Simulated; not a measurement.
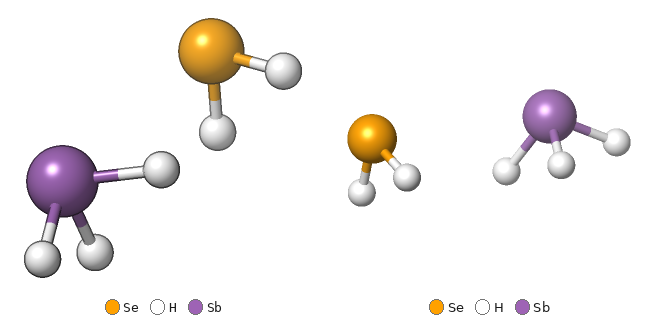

Figure made from data computed with an electronic-structure code.

Both panels show the same species.

Geometry: a pair of rigid molecules at a changed separation.

Describe the molecule.

Formula H₅SbSe. SMILES: `[SbH3].[SeH2]`. Judged by distances it falls into 2 fragments: H2Se, SbH3. Coordination: 1 Se bent; 1 Sb trigonal pyramidal.

Timing: the PBE-D4/def2-TZVPPD run behind this (7 atoms in its input) took 1.4 s of wall time on 4 threads of Arm Neoverse V1. The host was shared with other jobs. The program was a development build.
